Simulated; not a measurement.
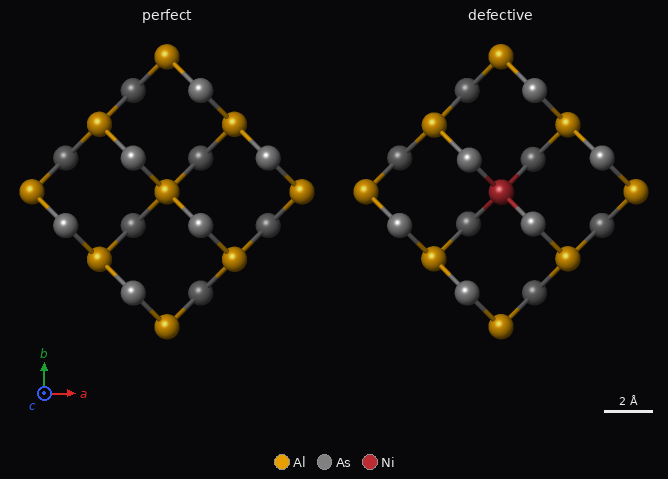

Left: perfect AlAs. Right: the same region with one point defect, after relaxing the atoms in a supercell of 64 sites. A ball-and-stick model of the atoms within 6.0 Å of one point, in a slice 4.2 Å thick across the line of sight, seen along the c axis.

These are results of DFT, PBEsol, PAW, plane waves, not measurements. (plane-wave cutoff 420 eV; k-point mesh 1 × 1 × 1; mesh shifted by (0.25, 0.25, 0.25); collinear spin) Fermi-Dirac smearing of 0.01 eV. The axes drawn are those of the host's conventional cell.

> What kind of defect was made?

An aluminium atom is replaced by nickel.

The charge state of the cell is 0.

> How does the lattice respond?

In the host the Al atom has 4 As at 2.46 Å; the Ni atom ends with 4 As at 2.34 Å. Of the host's atoms, an arsenic atom moves furthest from its site, by 0.15 Å. The cell's net moment is 3.00 μB.

The PBEsol relaxation behind this (64 atoms in its input) needed 11 s on one NVIDIA GB300 GPU, with 8 threads of Arm Neoverse V2. The machine was shared, and the program was a development build.
